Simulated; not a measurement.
# PtC: crystal structure

PtC, tetragonal, space group P4/mmm (No. 123), with a = 2.949 Å and c = 2.759 Å. The picture shows the structure after relaxing cell and atoms with PBEsol.

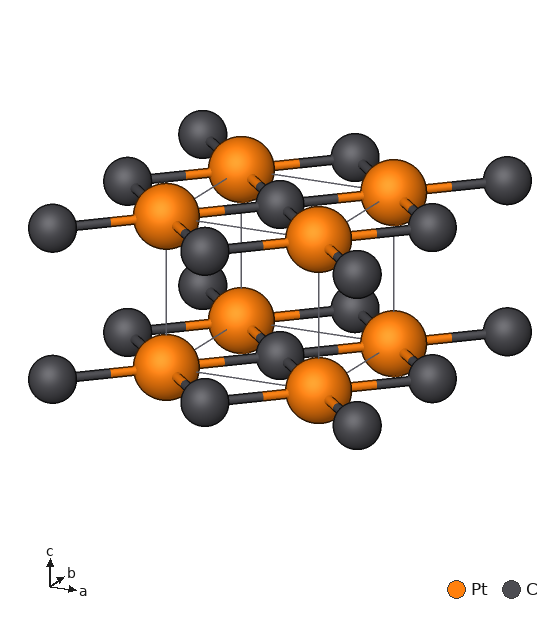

The frame is the conventional cell. Atoms beyond the cell are drawn where they complete the neighbours of those inside.

Around each Pt lie four C, in a flat square, 2.09 Å away. Each C is bound to four Pt. The bonds drawn link the atoms into layers; none run from one layer to the next.

The conventional cell holds 1 formula unit in 24.0 Å³, which makes a density of 14.33 g/cm³. The structure was constructed for the calculation and doesn't come from an experiment.

Measured cost: 4.6 s on 4 threads of Arm Neoverse V2, shared host (cell relaxation, PBEsol, PtC, 2 atoms, k-mesh 12×12×14, cutoff 420 eV).
